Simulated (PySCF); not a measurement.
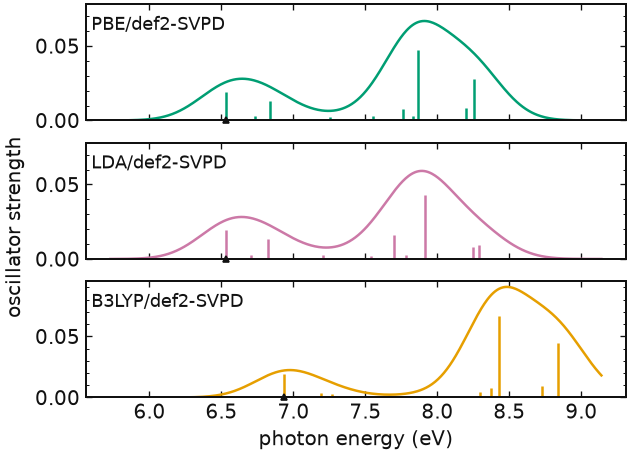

Vertical TDDFT spectra of CHCl₂F, SMILES FC(Cl)Cl at one geometry and several levels (PySCF, at a PBE0-D3(BJ)/def2-SVP geometry (no frequency check)); sticks with Gaussians of 1/e half-width 0.30 eV, the triangle marks S1, which has the same leading orbital pair at all these levels. Only the lowest states were computed, so the high end is incomplete.

Q: Order the levels by their S1 energy.

A: From lowest to highest: LDA/def2-SVPD 6.53 eV, PBE/def2-SVPD 6.53 eV, B3LYP/def2-SVPD 6.93 eV; a spread of 0.41 eV.

Caveats, for all or some of the runs: core orbitals are frozen in the response; states above the negative HOMO energy depend on the basis.

Timing: 3 timed runs behind this (inputs of 5 atoms) took 19 to 36 s of wall time each, on one thread of Arm Neoverse V1. The hosts were shared, so the times are rough.
